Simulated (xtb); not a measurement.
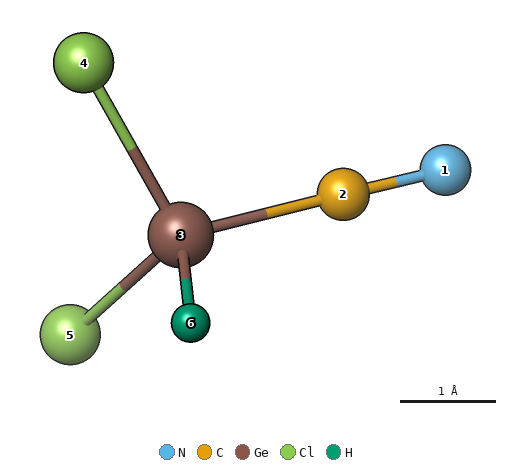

*The starting structure (ball-and-stick view, seen at a tilt; atoms are numbered from 1 in the order of the input). Sticks mark near contacts.*

Bond lengths as drawn: Cl–Ge 2.15 to 2.18 Å, C–Ge 1.88 Å, C–N 1.18 Å and Ge–H 1.53 Å.

## CHCl2GeN: molecular dynamics (part 1 of 2)

CHCl2GeN, SMILES N#[C][GeH]([Cl])[Cl], computed with GFN2-xTB, ALPB solvent acetone (xtb 6.7.1).

The dynamics carries a metadynamics bias.

## Input file
```python
from pathlib import Path
import subprocess as sp
from rdkit import Chem
from rdkit.Chem import AllChem

smiles = "N#[C][GeH]([Cl])[Cl]"
m = Chem.AddHs(Chem.MolFromSmiles(smiles))
params = AllChem.ETKDGv3()
params.randomSeed = 213
AllChem.EmbedMolecule(m, params)
Path("mol.xyz").write_text(Chem.MolToXYZBlock(m))

cmd = ["xtb", "mol.xyz", "--gfn", "2", "--acc", "30", "-I", "xtb.inp", "--metadyn", "100", "--alpb", "acetone", "bar1M"]
with open("xtb.out", "w") as log:
    sp.run(cmd, stdout=log, stderr=sp.DEVNULL)
print(open("xtb.out").read())
```

## File xtb.inp
```
$md
   temp=400
   time=0.3
   step=1
   dump=15
   hmass=1
   shake=0
$metadyn
   kpush=0.06
   alp=0.3
$gbsa
   gbsagrid=extreme
$wall
   potential=logfermi
   sphere: 8.5, all
$end
```

## File mol.xyz
```
6

N      2.556366    0.033804   -0.251158
C      1.390550    0.025118   -0.096254
Ge    -0.466407   -0.003339    0.163205
Cl    -1.324693    1.770078   -0.699621
Cl    -1.362620   -1.753522   -0.774150
H     -0.793196   -0.072139    1.657977
```

Machine: 1 thread of Intel Xeon (Sapphire Rapids), 360 GiB of memory available, shared host.

Launched with:
```bash
python calc.py
```

## Output
```
* xtb version 6.7.1
   ID    Z sym.   atoms
    1    7 N      1
    2    6 C      2
    3   32 Ge     3
    4   17 Cl     4, 5
    5    1 H      6
spherical wallpotential with radius    4.4980067 Å

           -------------------------------------------------
          |                Calculation Setup                |
           -------------------------------------------------

          program call               : xtb mol.xyz --gfn 2 --acc 30 -I xtb.inp --metadyn 100 --alpb acetone bar1M
          coordinate file            : mol.xyz
          omp threads                :                     1

           -------------------------------------------------
          |                 G F N 2 - x T B                 |
           -------------------------------------------------

      * Hamiltonian:
        H0-scaling (s, p, d)           1.850000    2.230000    2.230000
        zeta-weighting                 0.500000
      * Dispersion:
        s8                             2.700000
        a1                             0.520000
        a2                             5.000000
        s9                             5.000000
      * Repulsion:
        kExp                           1.500000    1.000000
        rExp                           1.000000
      * Coulomb:
        alpha                          2.000000
        third order                    shell-resolved
        anisotropic                    true
        a3                             3.000000
        a5                             4.000000
        cn-shift                       1.200000
        cn-exp                         4.000000
        max-rad                        5.000000

      * Solvation model:               ALPB
        Solvent                        acetone
        Parameter file                 internal GFN2-xTB/ALPB
        Dielectric constant                2.0700E+01
        Reference state                gsolv [1 bar gas/1 M solution]
        Free energy shift                  1.0363E-02 Eh       6.5030E+00 kcal/mol
        Temperature                        4.0000E+02 K
        Density                            7.9000E-01 kg/L
        Solvent mass                       5.8080E+01 g/mol
        Interaction kernel             P16
        Born radius scaling (c1)           1.8274E+00
        Born radii integrator          GBOBC
        Born offset                        0.0000E+00 a0       0.0000E+00 AA
        H-bond correction              true
        Ion screening                  false
        Surface tension                    1.0000E-05 Eh       1.5569E+01 dyn/cm
        Grid points                              5810 per atom

          ...................................................
          :                      SETUP                      :
          :.................................................:
          :  # basis functions                  39          :
          :  # atomic orbitals                  36          :
          :  # shells                           14          :
          :  # electrons                        28          :
          :  max. iterations                   250          :
          :  Hamiltonian                  GFN2-xTB          :
          :  restarted?                      false          :
          :  GBSA solvation                   true          :
          :  PC potential                    false          :
          :  electronic temp.          300.0000000     K    :
          :  accuracy                   30.0000000          :
          :  -> integral cutoff          0.2000000E+02      :
          :  -> integral neglect         0.3000000E-06      :
          :  -> SCF convergence          0.3000000E-04 Eh   :
          :  -> wf. convergence          0.3000000E-02 e    :
          :  Broyden damping             0.4000000          :
          :  net charge                          0          :
          :  unpaired electrons                  0          :
          ...................................................

 iter      E             dE          RMSdq      gap      omega  full diag
   1    -16.2917810 -0.162918E+02  0.989E+00    4.24       0.0  T
   2    -16.0943177  0.197463E+00  0.121E+01    4.52       1.0  T
   3    -16.7363549 -0.642037E+00  0.441E+00    4.61       1.0  T
   4    -16.7434862 -0.713138E-02  0.140E+00    4.32       1.0  T
   5    -16.7426128  0.873438E-03  0.100E+00    4.23       1.0  T
   6    -16.7463718 -0.375899E-02  0.407E-01    4.31       1.0  T
   7    -16.7468443 -0.472550E-03  0.173E-01    4.31       1.0  T
   8    -16.7468711 -0.267714E-04  0.853E-02    4.31       1.0  T
   9    -16.7468847 -0.136026E-04  0.355E-02    4.32       1.1  T
  10    -16.7468865 -0.174390E-05  0.129E-02    4.31       3.2  T
  11    -16.7468864  0.503811E-07  0.604E-03    4.31       6.8  T

   *** convergence criteria satisfied after 11 iterations ***

         #    Occupation            Energy/Eh            Energy/eV
      -------------------------------------------------------------
         1        2.0000           -1.0724098             -29.1818
       ...           ...                  ...                  ...
         8        2.0000           -0.4890252             -13.3071
         9        2.0000           -0.4865519             -13.2398
        10        2.0000           -0.4688708             -12.7586
        11        2.0000           -0.4577341             -12.4556
        12        2.0000           -0.4551643             -12.3857
        13        2.0000           -0.4501703             -12.2498
        14        2.0000           -0.4464535             -12.1486 (HOMO)
        15                         -0.2879250              -7.8348 (LUMO)
        16                         -0.2854875              -7.7685
        17                         -0.1997054              -5.4343
        18                         -0.1282432              -3.4897
        19                         -0.1171919              -3.1890
       ...                                ...                  ...
        36                          0.9730290              26.4775
      -------------------------------------------------------------
                  HL-Gap            0.1585286 Eh            4.3138 eV
             Fermi-level           -0.3671892 Eh           -9.9917 eV

 SCC (total)                   0 d,  0 h,  0 min,  0.007 sec
 SCC setup                      ...        0 min,  0.001 sec ( 11.744%)
 Dispersion                     ...        0 min,  0.000 sec (  0.417%)
 classical contributions        ...        0 min,  0.000 sec (  0.098%)
 integral evaluation            ...        0 min,  0.001 sec ( 15.447%)
 iterations                     ...        0 min,  0.003 sec ( 46.414%)
 molecular gradient             ...        0 min,  0.002 sec ( 24.691%)
 printout                       ...        0 min,  0.000 sec (  1.036%)

         :::::::::::::::::::::::::::::::::::::::::::::::::::::
         ::                     SUMMARY                     ::
         :::::::::::::::::::::::::::::::::::::::::::::::::::::
         :: total energy             -16.642942311150 Eh    ::
         :: total w/o Gsasa/hb       -16.637491537858 Eh    ::
         :: gradient norm              0.123884457962 Eh/a0 ::
         :: HOMO-LUMO gap              4.313781890693 eV    ::
         ::.................................................::
         :: SCC energy               -16.746881315011 Eh    ::
         :: -> isotropic ES            0.003317655312 Eh    ::
         :: -> anisotropic ES          0.000319951361 Eh    ::
         :: -> anisotropic XC          0.015514965850 Eh    ::
         :: -> dispersion             -0.005084324672 Eh    ::
         :: -> Gsolv                  -0.006907539922 Eh    ::
         ::    -> Gelec               -0.001456766630 Eh    ::
         ::    -> Gsasa               -0.015677018115 Eh    ::
         ::    -> Ghb                 -0.000136885721 Eh    ::
         ::    -> Gshift               0.010363130543 Eh    ::
         :: repulsion energy           0.103939003861 Eh    ::
         :: add. restraining           0.000000000000 Eh    ::
         :: total charge              -0.000000000000 e     ::
         :::::::::::::::::::::::::::::::::::::::::::::::::::::

           -------------------------------------------------
          |                Property Printout                |
           -------------------------------------------------

    * Orbital Energies and Occupations

         #    Occupation            Energy/Eh            Energy/eV
      -------------------------------------------------------------
         1        2.0000           -1.0724098             -29.1818
         2        2.0000           -1.0701613             -29.1206
         3        2.0000           -0.6838181             -18.6076
         4        2.0000           -0.6678145             -18.1722
         5        2.0000           -0.5369139             -14.6102
         6        2.0000           -0.5193470             -14.1322
         7        2.0000           -0.5190289             -14.1235
         8        2.0000           -0.4890252             -13.3071
         9        2.0000           -0.4865519             -13.2398
        10        2.0000           -0.4688708             -12.7586
        11        2.0000           -0.4577341             -12.4556
        12        2.0000           -0.4551643             -12.3857
        13        2.0000           -0.4501703             -12.2498
        14        2.0000           -0.4464535             -12.1486 (HOMO)
        15                         -0.2879250              -7.8348 (LUMO)
        16                         -0.2854875              -7.7685
        17                         -0.1997054              -5.4343
        18                         -0.1282432              -3.4897
        19                         -0.1171919              -3.1890
        20                         -0.0693015              -1.8858
        21                         -0.0030453              -0.0829
        22                         -0.0017025              -0.0463
        23                         -0.0015248              -0.0415
        24                         -0.0011989              -0.0326
        25                          0.0014644               0.0398
       ...                                ...                  ...
        36                          0.9730290              26.4775
      -------------------------------------------------------------
                  HL-Gap            0.1585286 Eh            4.3138 eV
             Fermi-level           -0.3671892 Eh           -9.9917 eV
```

The xtb run behind this (6 atoms in its input) took 1.8 s of wall time on one thread of Intel Xeon Platinum 8488C (Sapphire Rapids). The machine was shared, so the time is rough.
